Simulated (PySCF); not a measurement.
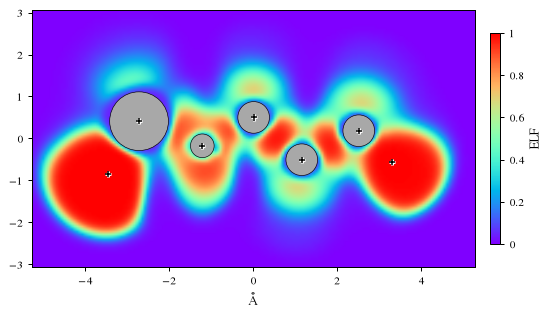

The ELF on a plane through atoms (crosses mark nuclei in the plane; grey discs cover the cores).

Method: PySCF 2.14.0, CAM-B3LYP/def2-SVPD, SCF density, gas phase.

Candidates:
A. C3H10OSi (SMILES CCCO[SiH3])
B. C3H4GeO (SMILES C#[C][GeH2][CH]=O)
C. C3H3GeN (SMILES C#[C][GeH2][C]#N)

Question: Which candidate gave the map?

Answer: Candidate A: C3H10OSi on the plane of atoms C2, C1 and H8, which holds C, O, Si and H. C–O (1.40 Å): the ELF peaks at about 0.90 between the atoms: a shared but strongly polarised pair. C–C (1.52 Å): the ELF peaks at about 0.95 between the atoms: localised, covalent bonding.

Run times: 3 timed runs behind this (TDDFT CAM-B3LYP/def2-SVPD; inputs of 8 to 15 atoms) took 35 to 82 s of wall time each, on one thread of Arm Neoverse V1. The hosts were shared with other jobs, which can slow a run.
